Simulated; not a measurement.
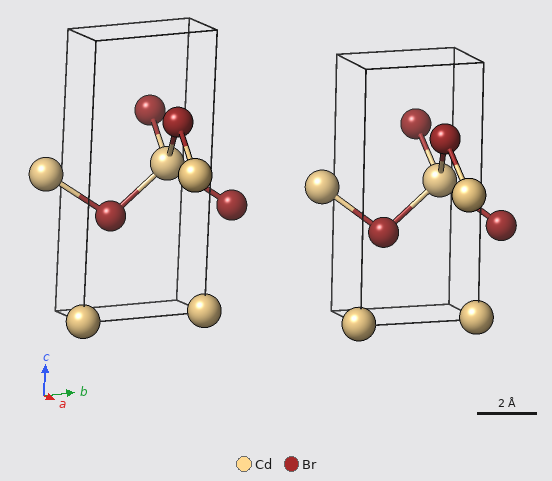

Two geometries of crystalline CdBr (a generated structure, set up in P1) (coarse preliminary run), drawn at one scale. One is the start of a relaxation, the other its converged end. A ball-and-stick model of the cell of the calculation, seen slightly off an axis.

These are results of DFT PBE, scalar-relativistic, plane waves, PAW, not measurements. (plane-wave cutoff 420 eV; k-point mesh 4 × 4 × 2; occupations gaussian; smearing width 0.1 eV; no spin polarisation; cell and atoms relaxed; force threshold 0.04 eV/Å; at most 70 steps)

Q: Which one is relaxed?

A: The left one is the relaxed one. The energy falls by 36.6 meV per atom in 5 accepted moves (7 points after the start). The largest force component goes from 0.049 to 0.0067 eV/Å. Pressure: 1.33 GPa at the start and 0.07 GPa at the end. The line search rejected the trial step at point 4 of the run. The SCF was repeated once at an unchanged geometry on a basis and grid sized afresh for the cell, which shifted the energy by 1.4 meV per atom at most. The largest move relative to the cell is that of a Br atom, 0.34 Å roughly along [−3 0 1]. By element the largest moves are Br 0.34 Å, Cd 0.29 Å. The volume changes by +20.0 %, with a 3.970 → 4.179 Å (+5.3 %), b 4.039 → 4.177 Å (+3.4 %), c 8.992 → 9.938 Å (+10.5 %), α 86.2° → 83.4°, β 85.3° → 82.0°, γ 78.9° → 81.3°. Near-neighbour distances that change, for instance: Br–Cd 2.595 → 2.652 Å, Br–Cd 2.681 → 2.649 Å, Br–Cd 2.630 → 2.654 Å. Bond angles that change, for instance: Br–Cd–Br 138.3° → 117.6°, Br–Cd–Br 104.8° → 118.8°, Br–Cd–Br 97.6° → 104.1°. The space group stays P1 (No. 1). The run took 76 s on 1 thread of Arm Neoverse V1, with other jobs on the host, peak memory 0.39 GiB.
